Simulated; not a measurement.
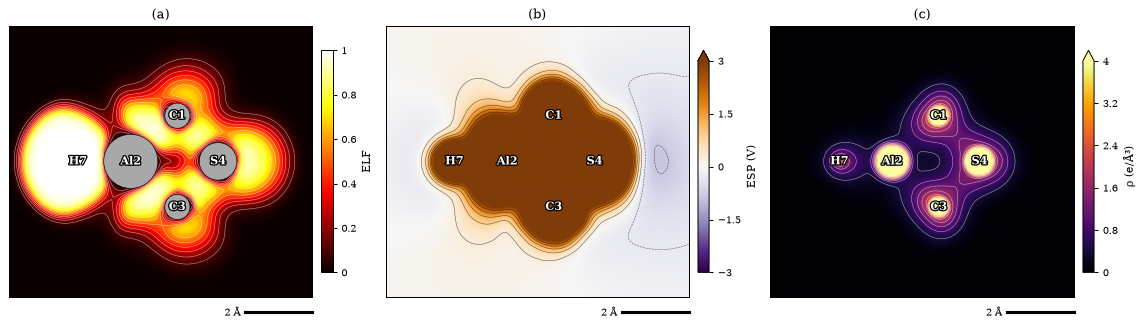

*C2H5AlS. (a) ELF; (b) molecular electrostatic potential; (c) total electron density on the plane of atoms C1, Al2 and H7. Grey discs cover the atomic cores in the ELF map.*

Geometry: PBE0-D4/def2-TZVP.

Computed with RKS PBE0-D4/def2-TZVPP.

```yaml
atoms:
  - { symbol: C, position_ang: [-0.5736, 0.9497, -0.8442] }
  - { symbol: Al, position_ang: [1.0632, 0.0440, -0.2813] }
  - { symbol: C, position_ang: [0.0050, -0.9870, 0.9969] }
  - { symbol: S, position_ang: [-1.4607, -0.0758, 0.3859] }
  - { symbol: H, position_ang: [-0.9414, 0.7673, -1.8563] }
  - { symbol: H, position_ang: [-0.6751, 2.0148, -0.6242] }
  - { symbol: H, position_ang: [2.5978, 0.1143, -0.6897] }
  - { symbol: H, position_ang: [-0.0960, -2.0621, 0.8334] }
  - { symbol: H, position_ang: [0.1693, -0.8114, 2.0623] }
```

### Interpret the plot.

The section cuts through C, Al, S and H sites. C–S (1.83 Å): ρ is about 1.2 e/Å³ halfway; the ELF peaks at about 0.90 between the atoms; localised, covalent bonding. C–Al (1.95 Å): the density is about 0.7 e/Å³ at the midpoint; the ELF peaks at about 0.95 between the atoms: a shared but strongly polarised pair. Al–S (2.61 Å): ρ at the midpoint is about 0.35 e/Å³, with its minimum of 0.3 e/Å³ about 1.0 Å from Al; the ELF is about 0.20 at the midpoint. Al–H (1.59 Å): ρ is about 0.55 e/Å³ halfway; the ELF climbs to about 1 towards the hydrogen. The ELF also peaks beside S4, away from the bonds: lone-pair regions. Outside the dense part of the molecule the potential is most negative (−0.9 V) near S4.

Cost: the PBE0-D4/def2-TZVPP single point behind this (9 atoms in its input) took 4.3 s of wall time on 2 threads of Arm Neoverse V1. Launch command: `dft run in.yaml --threads 2 --pin off --events-out ev --progress --plain --max-ram 4352MiB`. The host was shared with other jobs. The program was a development build.
